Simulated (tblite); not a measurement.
**Run report: C$_{3}$H$_{12}$N$_{2}$SSi$_{2}$, geometry relaxation (part 1 of 2)**

System: C$_{3}$H$_{12}$N$_{2}$SSi$_{2}$.
Method: GFN2-xTB geometry optimisation, gas phase (tblite 0.8.0).

It belongs to a series of runs on one base structure; here: H on Si replaced by NH2.

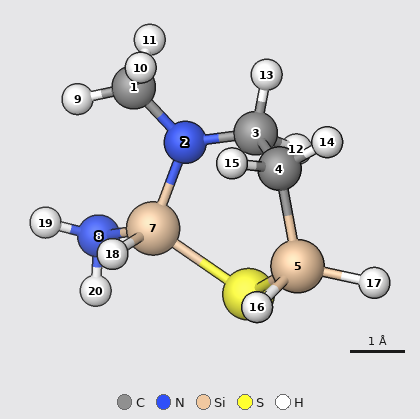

The structure as given in the input (ball-and-stick view, seen at a tilt; atoms are numbered from 1 in the order of the input).

Input file
```
{"job": {"kind": "relax", "xc": "GFN2-xTB", "basis": "xTB"}, "charge": 0, "multiplicity": 1}
C      1.271100    -1.765000     0.048900
N      0.516600    -0.640700    -0.399300
C     -0.801000    -0.812000    -0.784300
C     -1.894600    -0.467300     0.199100
Si    -2.183000     1.368300     0.288400
S     -0.463600     2.277300    -0.637900
Si     1.124500     0.961000    -0.010900
N      2.719500     1.380500    -0.611600
H      2.266200    -1.570200     0.458800
H      0.635200    -2.371100     0.749100
H      1.411800    -2.434300    -0.848200
H     -1.065300    -0.272000    -1.727800
H     -0.983900    -1.887500    -1.032200
H     -2.846300    -0.985900    -0.024800
H     -1.504800    -0.803900     1.206000
H     -2.134700     1.788200     1.712300
H     -3.429800     1.769600    -0.362000
H      1.106700     1.061300     1.479200
H      3.420000     0.990600     0.083000
H      2.830400     2.423900    -0.537300
```

The first line tells a small driver script what to run in tblite; the rest is the geometry in Å.

Run on 1 CPU thread, shared host.

Run as:
```bash
OMP_NUM_THREADS=1 python <driver script> task.json out
```

Output
```
step      E/eV     max force
  0    -684.59670    3.572
  1    -684.96606    1.108
  2    -685.02848    0.834
  3    -685.10812    0.881
  4    -685.15026    0.752
  5    -685.18368    0.479
  6    -685.19974    0.358
  7    -685.21972    0.476
  8    -685.23799    0.520
  9    -685.25569    0.333
 10    -685.26912    0.251
 11    -685.27873    0.212
 12    -685.28608    0.255
 13    -685.29225    0.187
 14    -685.29694    0.178
 15    -685.30039    0.175
 16    -685.30311    0.123
 17    -685.30537    0.088
 18    -685.30713    0.081
 19    -685.30852    0.086
 20    -685.30983    0.085
 21    -685.31130    0.084
 22    -685.31279    0.097
 23    -685.31403    0.085
 24    -685.31501    0.074
 25    -685.31601    0.072
 26    -685.31726    0.085
 27    -685.31865    0.087
 28    -685.31992    0.084
 29    -685.32099    0.088
 30    -685.32209    0.087
 31    -685.32336    0.088
 32    -685.32475    0.080
 33    -685.32614    0.091
 34    -685.32755    0.094
 35    -685.32900    0.085
 36    -685.33031    0.086
 37    -685.33123    0.070
 38    -685.33193    0.069
 39    -685.33261    0.064
 40    -685.33330    0.059
 41    -685.33386    0.052
 42    -685.33423    0.038
 43    -685.33451    0.041
 44    -685.33477    0.043
 45    -685.33504    0.052
 46    -685.33530    0.040
 47    -685.33553    0.039
 48    -685.33573    0.033
 49    -685.33588    0.028
 50    -685.33600    0.024
 51    -685.33612    0.025
 52    -685.33625    0.028
 53    -685.33637    0.032
 54    -685.33648    0.031
 55    -685.33657    0.025
 56    -685.33667    0.025
 57    -685.33678    0.027
 58    -685.33691    0.028
 59    -685.33704    0.035
 60    -685.33720    0.039
 61    -685.33746    0.043
 62    -685.33788    0.063
 63    -685.33844    0.069
 64    -685.33896    0.047
 65    -685.33930    0.053
 66    -685.33961    0.051
 67    -685.33996    0.051
 68    -685.34038    0.056
 69    -685.34076    0.070
 70    -685.34105    0.037
 71    -685.34130    0.037
 72    -685.34155    0.041
 73    -685.34181    0.026
 74    -685.34200    0.032
 75    -685.34212    0.034
 76    -685.34222    0.033
 77    -685.34234    0.026
 78    -685.34245    0.023
 79    -685.34256    0.023
 80    -685.34266    0.027
 81    -685.34276    0.026
 82    -685.34286    0.024
 83    -685.34296    0.023
 84    -685.34307    0.031
 85    -685.34319    0.024
 86    -685.34329    0.024
 87    -685.34337    0.019
 88    -685.34343    0.017
 89    -685.34350    0.021
 90    -685.34359    0.021
 91    -685.34368    0.023
 92    -685.34377    0.024
 93    -685.34386    0.022
 94    -685.34395    0.021
 95    -685.34406    0.023
 96    -685.34419    0.028
 97    -685.34433    0.033
 98    -685.34449    0.037
 99    -685.34466    0.035
100    -685.34488    0.032
101    -685.34511    0.034
102    -685.34530    0.044
103    -685.34548    0.036
104    -685.34567    0.035
105    -685.34588    0.038
106    -685.34616    0.038
107    -685.34653    0.038
108    -685.34682    0.042
109    -685.34704    0.042
110    -685.34731    0.041
111    -685.34778    0.042
112    -685.34842    0.051
113    -685.34904    0.071
114    -685.34947    0.049
115    -685.34978    0.117
116    -685.35014    0.093
117    -685.35068    0.047
118    -685.35121    0.036
119    -685.35183    0.063
120    -685.35239    0.061
121    -685.35290    0.071
122    -685.35342    0.046
123    -685.35368    0.067
124    -685.35386    0.030
125    -685.35407    0.037
126    -685.35425    0.037
127    -685.35448    0.034
128    -685.35473    0.038
129    -685.35493    0.043
130    -685.35515    0.038
131    -685.35536    0.032
132    -685.35570    0.037
133    -685.35589    0.035
134    -685.35611    0.028
135    -685.35625    0.026
136    -685.35635    0.023
137    -685.35645    0.023
138    -685.35657    0.027
139    -685.35670    0.031
140    -685.35683    0.025
141    -685.35694    0.022
142    -685.35707    0.026
143    -685.35724    0.030
144    -685.35738    0.030
145    -685.35751    0.022
146    -685.35761    0.021
147    -685.35771    0.023
148    -685.35781    0.030
149    -685.35790    0.029
150    -685.35798    0.021
151    -685.35807    0.021
152    -685.35817    0.018
153    -685.35827    0.023
154    -685.35836    0.024
155    -685.35847    0.026
156    -685.35862    0.024
157    -685.35878    0.026
158    -685.35887    0.025
159    -685.35894    0.018
160    -685.35898    0.016
161    -685.35905    0.016
162    -685.35909    0.017
163    -685.35917    0.021
164    -685.35924    0.019
165    -685.35931    0.013
166    -685.35935    0.010
167    -685.35936    0.007
```

Trajectory as extended XYZ (Å, eV, eV/Å), 11 of the 168 frames kept, from step=0 to step=167
```
20
Properties=species:S:1:pos:R:3:forces:R:3 step=0 energy=-684.59670
C     1.2711   -1.7650    0.0489   -0.7500  -1.9940  -0.7800
N     0.5166   -0.6407   -0.3993    2.3190   2.5810   0.8470
C    -0.8010   -0.8120   -0.7843   -2.1350  -1.6940  -2.0860
C    -1.8946   -0.4673    0.1991    0.0340  -0.5330   1.7790
Si   -2.1830    1.3683    0.2884    0.0560   0.9310   0.6280
S    -0.4636    2.2773   -0.6379    0.0330   0.3080  -0.2160
Si    1.1245    0.9610   -0.0109   -0.5520  -0.9340   0.3150
N     2.7195    1.3805   -0.6116    0.4320   0.7240   1.7150
H     2.2662   -1.5702    0.4588   -0.6030   0.3370  -0.0120
H     0.6352   -2.3711    0.7491    0.7490   0.4210  -0.1060
H     1.4118   -2.4343   -0.8482    0.1450   0.2730   0.6310
H    -1.0653   -0.2720   -1.7278    0.5860  -0.1450   0.3160
H    -0.9839   -1.8875   -1.0322    0.4600   0.3100  -0.0600
H    -2.8463   -0.9859   -0.0248    0.6880   0.0150   0.1420
H    -1.5048   -0.8039    1.2060   -0.7200   0.0620  -0.7950
H    -2.1347    1.7882    1.7123   -0.1240  -0.0010  -0.3480
H    -3.4298    1.7696   -0.3620    0.2590   0.0950  -0.0680
H     1.1067    1.0613    1.4792    0.0370   0.0590  -0.1840
H     3.4200    0.9906    0.0830   -0.8890   0.5590  -1.3360
H     2.8304    2.4239   -0.5373   -0.0240  -1.3740  -0.3810
20
Properties=species:S:1:pos:R:3:forces:R:3 step=17 energy=-685.30537
C     1.2555   -1.7855    0.0174    0.0080  -0.0150   0.0210
N     0.5393   -0.6026   -0.3880    0.0760   0.0130   0.0000
C    -0.8165   -0.8560   -0.8354    0.0700   0.0110   0.0140
C    -1.8556   -0.4890    0.2269   -0.0360   0.0350   0.0160
Si   -2.0925    1.3991    0.3342   -0.0040   0.0820   0.0060
S    -0.4091    2.3323   -0.6002   -0.0370   0.0420   0.0410
Si    1.0291    0.9375    0.1749    0.0390   0.0610   0.0500
N     2.5513    1.3767   -0.4859   -0.0080  -0.0150  -0.0090
H     2.2210   -1.5127    0.4347   -0.0200   0.0580  -0.0290
H     0.6983   -2.3403    0.7794    0.0290  -0.0690   0.0130
H     1.4241   -2.4383   -0.8437   -0.0190  -0.0250   0.0260
H    -1.0114   -0.2834   -1.7473    0.0450   0.0140  -0.0150
H    -0.8885   -1.9163   -1.0871   -0.0330  -0.0450  -0.0290
H    -2.8014   -0.9712   -0.0136   -0.0460  -0.0230  -0.0170
H    -1.5212   -0.9027    1.1793   -0.0450   0.0190   0.0470
H    -2.1611    1.8527    1.7251   -0.0080  -0.0590  -0.0280
H    -3.2445    1.8515   -0.4336    0.0160  -0.0120  -0.0170
H     0.9715    1.0737    1.6457    0.0300  -0.0500  -0.0570
H     3.3833    0.9426   -0.1238   -0.0200   0.0210  -0.0420
H     2.7232    2.3426   -0.7107   -0.0350  -0.0440   0.0090
20
Properties=species:S:1:pos:R:3:forces:R:3 step=33 energy=-685.32614
C     1.2785   -1.7953    0.0486    0.0270   0.0030  -0.0050
N     0.5408   -0.6183   -0.3370   -0.0410  -0.0220   0.0500
C    -0.8056   -0.8547   -0.8197   -0.0180   0.0180  -0.0310
C    -1.8867   -0.4695    0.1967    0.0110  -0.0100   0.0470
Si   -2.1105    1.4174    0.3258   -0.0170   0.0010   0.0230
S    -0.3785    2.3732   -0.4775   -0.0570   0.0270   0.0090
Si    1.0426    0.9221    0.2179    0.0510  -0.0240   0.0020
N     2.5157    1.3770   -0.5330    0.0490  -0.0090   0.0050
H     2.2580   -1.4953    0.4089    0.0130   0.0210   0.0170
H     0.7812   -2.3611    0.8461   -0.0320   0.0370  -0.0550
H     1.4236   -2.4544   -0.8120   -0.0610  -0.0120   0.0110
H    -0.9603   -0.2726   -1.7322    0.0230   0.0370  -0.0800
H    -0.8952   -1.9101   -1.0900    0.0270  -0.0350   0.0490
H    -2.8317   -0.9391   -0.0792    0.0420  -0.0040  -0.0330
H    -1.6038   -0.8776    1.1672   -0.0130  -0.0600   0.0470
H    -2.2516    1.7928    1.7338   -0.0220   0.0180  -0.0340
H    -3.2173    1.8897   -0.4949    0.0180   0.0110   0.0030
H     1.0546    1.0024    1.6887    0.0180   0.0080  -0.0090
H     3.3741    0.9390   -0.2459    0.0010   0.0160  -0.0310
H     2.6668    2.3448   -0.7638   -0.0190  -0.0190   0.0150
20
Properties=species:S:1:pos:R:3:forces:R:3 step=50 energy=-685.33600
C     1.2770   -1.7961    0.0697   -0.0070  -0.0010   0.0050
N     0.5396   -0.6120   -0.2902   -0.0030  -0.0080  -0.0040
C    -0.7936   -0.8494   -0.8058   -0.0040   0.0020   0.0050
C    -1.9052   -0.4736    0.1813    0.0010   0.0070   0.0110
Si   -2.1284    1.4118    0.3379   -0.0040   0.0110  -0.0020
S    -0.3664    2.3949   -0.3614   -0.0230   0.0070  -0.0010
Si    1.0785    0.9223    0.2420    0.0140  -0.0110  -0.0020
N     2.5127    1.3867   -0.5798    0.0090   0.0080   0.0120
H     2.2720   -1.5102    0.3993   -0.0110  -0.0010   0.0000
H     0.7914   -2.3518    0.8801   -0.0100   0.0020   0.0000
H     1.3748   -2.4597   -0.7939    0.0080   0.0020   0.0100
H    -0.9286   -0.2769   -1.7304    0.0110   0.0030   0.0090
H    -0.8691   -1.9109   -1.0595   -0.0020   0.0050  -0.0150
H    -2.8374   -0.9278   -0.1564    0.0020   0.0110   0.0010
H    -1.6766   -0.9145    1.1531    0.0190  -0.0130  -0.0040
H    -2.3612    1.7818    1.7339    0.0040  -0.0130  -0.0100
H    -3.1860    1.9045   -0.5356    0.0080  -0.0080  -0.0020
H     1.1648    0.9827    1.7096    0.0090   0.0030   0.0010
H     3.3891    0.9471   -0.3560   -0.0150  -0.0050  -0.0120
H     2.6475    2.3616   -0.7896   -0.0060  -0.0020  -0.0030
20
Properties=species:S:1:pos:R:3:forces:R:3 step=67 energy=-685.33996
C     1.2424   -1.8021    0.1195    0.0070  -0.0050   0.0060
N     0.5469   -0.6051   -0.2785    0.0220  -0.0270  -0.0100
C    -0.7787   -0.8177   -0.8228    0.0350  -0.0070  -0.0060
C    -1.8929   -0.4836    0.1749    0.0180  -0.0190  -0.0090
Si   -2.1327    1.3951    0.3544   -0.0210  -0.0190  -0.0080
S    -0.3630    2.4036   -0.2837   -0.0130   0.0490   0.0020
Si    1.1050    0.9255    0.2461    0.0140  -0.0450   0.0090
N     2.5000    1.4046   -0.6329   -0.0010   0.0040   0.0120
H     2.2279   -1.5345    0.4901   -0.0050  -0.0040   0.0060
H     0.7116   -2.3440    0.9111   -0.0080   0.0130  -0.0150
H     1.3651   -2.4737   -0.7357   -0.0050   0.0120   0.0180
H    -0.8955   -0.2018   -1.7206   -0.0160   0.0100   0.0070
H    -0.8542   -1.8646   -1.1313    0.0170  -0.0090   0.0040
H    -2.8213   -0.9418   -0.1663   -0.0040   0.0010   0.0030
H    -1.6477   -0.9432    1.1336   -0.0050  -0.0030   0.0060
H    -2.4247    1.7389    1.7444    0.0070   0.0140  -0.0010
H    -3.1599    1.8612   -0.5676   -0.0170   0.0360   0.0090
H     1.2489    0.9711    1.7101   -0.0030  -0.0060  -0.0190
H     3.3795    0.9361   -0.4937   -0.0330   0.0110  -0.0040
H     2.6382    2.3868   -0.8027    0.0140  -0.0050  -0.0100
```

Timing: the GFN2-xTB geometry optimisation behind this (20 atoms in its input) took 1.9 s (wall time) on one thread of Arm Neoverse V1, with a peak memory of 0.18 GiB. The machine was shared with other jobs.
